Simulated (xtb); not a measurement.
# C3H11NSi (SMILES CCCN[SiH3]): GFN0-xTB

Aim: the energy change on altering one bond length of C3H11NSi at GFN0-xTB, from 2 runs. 

The results are computed with xtb 6.7.1.

15 further runs of the same task are left out: 15 set aside as unsound or not needed.

**1. The system as given**

The species is C3H11NSi (16 atoms), meant as a singlet with charge 0. SMILES: `CCCN[SiH3]`. The coordinates come from a GFN2-xTB relaxation. This is one conformer, not always the lowest.

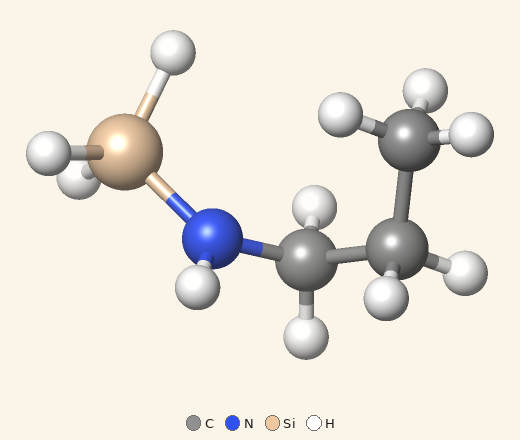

Viewed from a chosen angle; carbon grey, nitrogen blue, silicon light orange, hydrogen white.

**2. Energy and forces at GFN0-xTB**

Input file in.coord:

```
$coord angs
     0.5006300     1.7965000    -0.4082000  C
     1.4468200     0.6375800    -0.1246200  C
     0.7422500    -0.7156300    -0.2658000  C
    -0.3044800    -0.8856100     0.7075000  N
    -1.9404200    -1.2505900     0.3694500  Si
    -0.3643400     1.7396800     0.2478200  H
     1.0002500     2.7491300    -0.2475000  H
     0.1528400     1.7579500    -1.4380000  H
     1.8401600     0.7264200     0.8912600  H
     2.2918000     0.6687700    -0.8154100  H
     0.2940700    -0.7896500    -1.2582600  H
     1.4874800    -1.5195700    -0.1731500  H
     0.0429200    -0.8914100     1.6522200  H
    -2.1114200    -2.5742300    -0.2507000  H
    -2.4781900    -0.2489500    -0.5588000  H
    -2.6003500    -1.2003900     1.6721700  H
$end
```

Command:

```
$ xtb in.coord --grad -c 0 --gfn 0 > out.txt 2> xtb.err
```

Standard output:

```text
* xtb version 6.7.1
[...]
          :  # basis functions                  48          :
[...]
          :  # electrons                        32          :
[...]
 Zeroth order Hamiltonian       ...        0 min,  0.001 sec ( 12.500%)
[...]
         ::                     SUMMARY                     ::
         :::::::::::::::::::::::::::::::::::::::::::::::::::::
         :: total energy             -17.281021086428 Eh    ::
         :: gradient norm              0.019538378967 Eh/a0 ::
         :: HOMO-LUMO gap              5.500163329633 eV    ::
         ::.................................................::
         :: H0 energy                -17.389094786913 Eh    ::
         :: repulsion energy           0.239717808265 Eh    ::
         :: electrostat energy        -0.114494958783 Eh    ::
         :: -> Gsolv                   0.000000000000 Eh    ::
         ::    -> Gsasa                0.000000000000 Eh    ::
         ::    -> Gshift               0.000000000000 Eh    ::
         :: dispersion energy         -0.004529735519 Eh    ::
         :: short-range corr.         -0.012619413477 Eh    ::
         :: add. restraining           0.000000000000 Eh    ::
         :: total charge              -0.000000000000 e     ::
         :::::::::::::::::::::::::::::::::::::::::::::::::::::
[...]
        16        2.0000           -0.4301007             -11.7036 (HOMO)
        17                         -0.2279734              -6.2035 (LUMO)
[...]
     #   Z          covCN         q      C6AA      α(0)
     1   6          3.752    -0.343    31.094     8.047
     2   6          3.800    -0.143    26.030     7.353
     3   6          3.759     0.266    18.575     6.218
     4   7          2.591    -1.078    54.790    11.081
     5  14          3.600     0.653   133.006    21.378
     6   1          0.925     0.152     1.377     1.835
     7   1          0.925     0.106     1.733     2.059
     8   1          0.925     0.113     1.672     2.022
     9   1          0.924     0.086     1.919     2.167
    10   1          0.924     0.057     2.234     2.337
    11   1          0.924     0.036     2.497     2.471
    12   1          0.923     0.021     2.716     2.577
    13   1          0.861     0.377     0.523     1.132
    14   1          0.916    -0.102     5.643     3.715
[...]
     #   Z sym  total        # sym  WBO       # sym  WBO       # sym  WBO
 ---------------------------------------------------------------------------
     1   6      3.980 --     2      1.025     7      0.984     8      0.982
                             6      0.977
     2   6      3.989 --     1      1.025     3      1.004    10      0.977
                             9      0.976
     3   6      3.950 --     2      1.004    12      0.974     4      0.974
                            11      0.970
     4   7      3.033 --     5      1.050     3      0.974    13      0.955
     5  14      3.807 --     4      1.050    15      0.898    16      0.896
                            14      0.896
     6   1      0.983 --     1      0.977
     7   1      0.982 --     1      0.984
     8   1      0.981 --     1      0.982
     9   1      0.982 --     2      0.976
[...]
          | TOTAL ENERGY              -17.281021086428 Eh   |
          | GRADIENT NORM               0.019538378967 Eh/α |
          | HOMO-LUMO GAP               5.500163329633 eV   |
           -------------------------------------------------
[...]
```

Standard error:

```text
normal termination of xtb
```

It took 0.034 s on 1 thread of Arm Neoverse N1, shared host.

**3. The distorted shape at the same level**

Input file .CHRG:

```
0
```

Input file .UHF:

```
0
```

Input file input.xyz:

```xyz
16
start
C      0.60496200     1.80806400    -0.09927400
C      1.55115200     0.64914400     0.18430600
C      0.84658200    -0.70406600     0.04312600
N     -0.20014800    -0.87404600     1.01642600
Si    -1.83608800    -1.23902600     0.67837600
H     -0.26000800     1.75124400     0.55674600
H      1.10458200     2.76069400     0.06142600
H      0.15284000     1.75795000    -1.43800000
H      1.94449200     0.73798400     1.20018600
H      2.39613200     0.68033400    -0.50648400
H      0.39840200    -0.77808600    -0.94933400
H      1.59181200    -1.50800600     0.13577600
H      0.14725200    -0.87984600     1.96114600
H     -2.00708800    -2.56266600     0.05822600
H     -2.37385800    -0.23738600    -0.24987400
H     -2.49601800    -1.18882600     1.98109600
```

Command:

```
$ xtb input.xyz --gfn 0 --json --grad | tee out.txt
```

Standard output:

```text
* xtb version 6.7.1
[...]
          :  # basis functions                  48          :
[...]
          :  # electrons                        32          :
[...]
 Zeroth order Hamiltonian       ...        0 min,  0.001 sec ( 12.665%)
[...]
         ::                     SUMMARY                     ::
         :::::::::::::::::::::::::::::::::::::::::::::::::::::
         :: total energy             -17.247786521673 Eh    ::
         :: gradient norm              0.094792935756 Eh/a0 ::
         :: HOMO-LUMO gap              5.498665858770 eV    ::
         ::.................................................::
         :: H0 energy                -17.337098522908 Eh    ::
         :: repulsion energy           0.221793012483 Eh    ::
         :: electrostat energy        -0.115161816715 Eh    ::
         :: -> Gsolv                   0.000000000000 Eh    ::
         ::    -> Gsasa                0.000000000000 Eh    ::
         ::    -> Gshift               0.000000000000 Eh    ::
         :: dispersion energy         -0.004699781055 Eh    ::
         :: short-range corr.         -0.012619413477 Eh    ::
         :: add. restraining           0.000000000000 Eh    ::
         :: total charge               0.000000000000 e     ::
         :::::::::::::::::::::::::::::::::::::::::::::::::::::
[...]
        16        2.0000           -0.4300587             -11.7025 (HOMO)
        17                         -0.2279865              -6.2038 (LUMO)
[...]
     #   Z          covCN         q      C6AA      α(0)
     1   6          3.328    -0.339    36.899     9.642
     2   6          3.800    -0.125    25.625     7.295
     3   6          3.759     0.264    18.613     6.224
     4   7          2.591    -1.077    54.756    11.078
     5  14          3.600     0.653   133.004    21.378
     6   1          0.925     0.161     1.317     1.794
     7   1          0.925     0.116     1.648     2.008
     8   1          0.500     0.073     3.144     3.030
     9   1          0.924     0.081     1.972     2.196
    10   1          0.924     0.056     2.248     2.344
    11   1          0.924     0.040     2.453     2.449
    12   1          0.923     0.021     2.714     2.577
    13   1          0.861     0.377     0.523     1.132
    14   1          0.916    -0.101     5.618     3.707
[...]
     #   Z sym  total        # sym  WBO       # sym  WBO       # sym  WBO
 ---------------------------------------------------------------------------
     1   6      3.973 --     2      1.031     7      0.991     6      0.985
                             8      0.951
     2   6      3.989 --     1      1.031     3      1.003    10      0.977
                             9      0.970
     3   6      3.950 --     2      1.003    12      0.974     4      0.974
                            11      0.969
     4   7      3.033 --     5      1.050     3      0.974    13      0.955
     5  14      3.808 --     4      1.050    15      0.898    16      0.896
                            14      0.896
     6   1      0.989 --     1      0.985
     7   1      0.988 --     1      0.991
     8   1      0.961 --     1      0.951
     9   1      0.981 --     2      0.970
[...]
          | TOTAL ENERGY              -17.247786521673 Eh   |
          | GRADIENT NORM               0.094792935756 Eh/α |
          | HOMO-LUMO GAP               5.498665858770 eV   |
           -------------------------------------------------
[...]
```

Standard error:

```text
normal termination of xtb
```

It took 0.034 s on 1 thread of Arm Neoverse N1, shared host.

**4. Summary of results**

At GFN0-xTB:

```
                                                         quantity          value
                                        first shape: total energy   -17.28102 Eh
                                       first shape: dipole moment         1.36 D
                                         first shape: HOMO energy      -11.70 eV
                                         first shape: LUMO energy       -6.20 eV
                                       first shape: HOMO–LUMO gap        5.50 eV
                                   first shape: dispersion energy  -11.89 kJ/mol
                            first shape: largest force on an atom     0.539 eV/Å
                      first shape: mean polarisability (D4 model)     81.8 bohr³
                                    distorted shape: total energy   -17.24779 Eh
                                   distorted shape: dipole moment         1.87 D
                                     distorted shape: HOMO energy      -11.70 eV
                                     distorted shape: LUMO energy       -6.20 eV
                                   distorted shape: HOMO–LUMO gap        5.50 eV
                               distorted shape: dispersion energy  -12.34 kJ/mol
                        distorted shape: largest force on an atom     3.836 eV/Å
                  distorted shape: mean polarisability (D4 model)     84.2 bohr³
energy change with the C1–H8 bond stretched from 1.088 to 1.414 Å       0.904 eV
```

What this shows: With the C1–H8 bond stretched from 1.088 to 1.414 Å the energy rises by 0.90 eV (87.3 kJ/mol). The first shape isn't relaxed at this level, so the change isn't measured from a minimum. The largest force (first shape) is 0.54 eV/Å: the shape isn't a stationary point for this species at this level.
